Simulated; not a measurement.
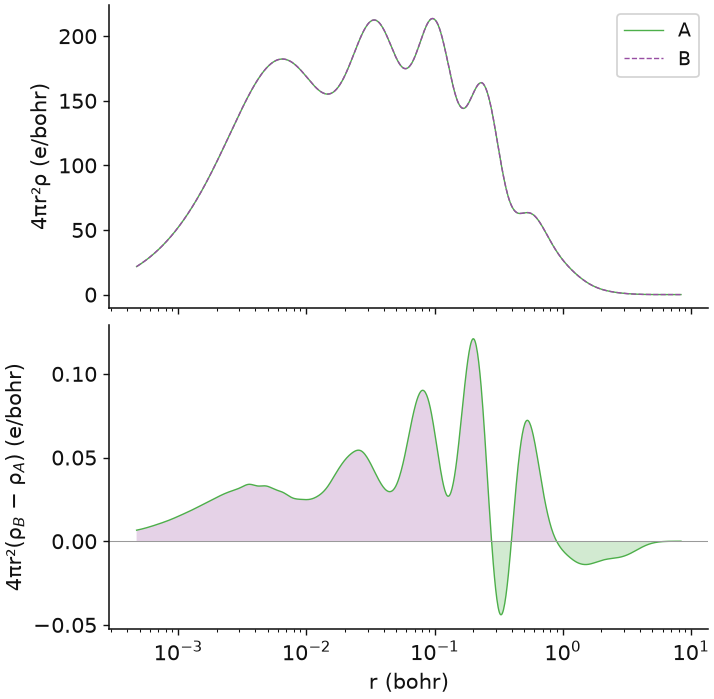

The Sg²⁺ ion in [Rn] 5f14 6d3 7s1 (6d3/2: 3) was computed by two methods: Slater X-alpha with alpha = 0.775; Slater X-alpha with alpha = 0.791. Both runs are Dirac and spherical. Computed with the in-house radial solver.

The plot shows both radial densities and the radial density of run B less that of run A; on the logarithmic r axis, areas aren't charges.

A is Slater X-alpha with alpha = 0.775 and B is Slater X-alpha with alpha = 0.791.

### How do the two densities differ?

B holds 0.036 electrons more than A where the difference is positive (most at r = 0.20 bohr) and as many fewer where it is negative (most at r = 0.33 bohr), out of 104 electrons.

Time and hardware: two timed runs behind this took 0.27 s of wall time each, on one thread (processor not recorded).
